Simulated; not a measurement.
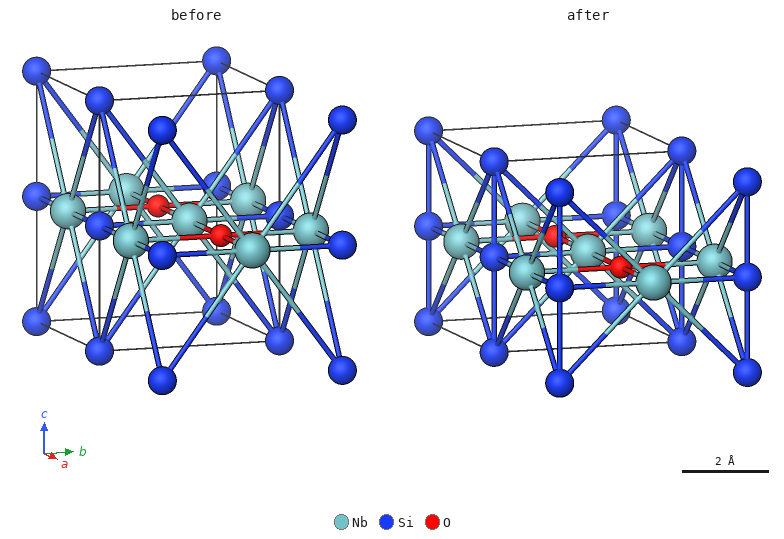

The structure of crystalline Nb2Si2O (a generated structure, set up in P4/mmm) (coarse preliminary run) before (left) and after (right) a relaxation, at one scale.

The picture is a ball-and-stick view of the cell of the calculation, repeated 2 × 1 × 1 with one cell outlined, seen slightly off an axis.

Computed with an electronic-structure code, DFT PBE, scalar-relativistic, plane waves, PAW. Settings: plane-wave cutoff 420 eV; k-point mesh 4 × 4 × 4; occupations gaussian; smearing width 0.1 eV; no spin polarisation; cell and atoms relaxed; force threshold 0.04 eV/Å; at most 70 steps.

Q: Describe what moved and what it gained.

A: The atoms keep their places relative to the cell (all moves are under 0.005 Å). The drawn cell changes as follows: a = b 4.440 → 4.629 Å (+4.2 %), c 5.910 → 4.500 Å (−23.9 %); the volume changes by −17.3 %. Near-neighbour distances that change, for instance: Si–Si 2.955 → 2.250 Å, Nb–Si 3.696 → 3.228 Å, Nb–Nb 3.140 → 3.273 Å, Nb–O 2.220 → 2.314 Å. New near contacts form: Si–Si (2.96 → 2.25 Å). The space group stays P4/mmm (No. 123). The energy falls by 441 meV per atom in 7 accepted moves (8 points after the start). All forces vanish by symmetry, so only the cell relaxes. Pressure: 4.08 GPa at the start and 0.01 GPa at the end. At 1 point the geometry stayed and the basis and grid were re-selected for the new cell (energy shift of 0.2 meV per atom at most each time).

Run time: the PBE cell relaxation behind this (5 atoms in its input) took 22 s on one thread of AMD EPYC 7R43 (Zen 3), with a peak memory of 0.44 GiB. Command: `dft run input.yaml --threads 1 --pin off --max-ram 2560MiB --backend cpu --events-out ev --progress --plain --runs-dir out`. The host was shared, so the time is rough. The program was a development build.
